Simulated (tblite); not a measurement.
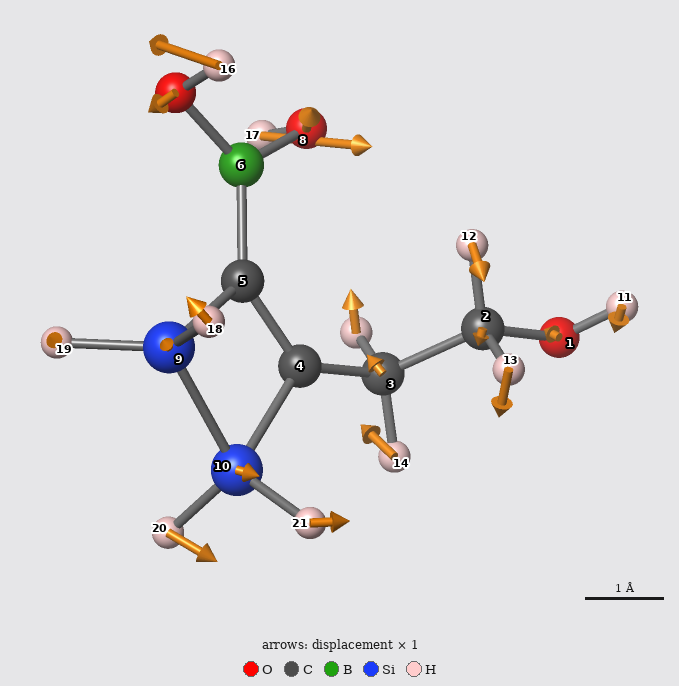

A relaxation of C4H11BO3Si2. The starting structure is drawn; orange arrows show the displacements, at their true length. The two geometries are superimposed by the best rigid fit.

Style: ball-and-stick. Shown at a tilt.

Computed with GFN2-xTB geometry optimisation, gas phase in tblite. 

Question: Atoms of which element are displaced furthest, and by how much?

Answer: Hydrogen: up to 1.83 Å, against 0.62 Å for oxygen.

Question: Describe the change and its energy.

Answer: After 269 geometry steps the energy has fallen by 3.115 eV. An H atom moves most after the best rigid fit: 1.83 Å. Largest moves by element: H 1.83 Å, O 0.62 Å, C 0.33 Å, Si 0.33 Å, B 0.11 Å. Among the contacts that change: Si–Si 2.004 → 2.339 Å, B–O 1.472 → 1.368 Å, B–O 1.454 → 1.357 Å, C–C 1.414 → 1.352 Å. Bond angles that change, for instance: H–Si–H 118.4° → 104.3°, B–O–H 104.1° → 116.5°, H–Si–H 118.6° → 106.9°. Among other motions, torsion angles change about B–O by about 90°, B–O by about 90°, C–C by about 25°. The run took 4.9 s on 1 thread of Arm Neoverse N1, on a shared host.
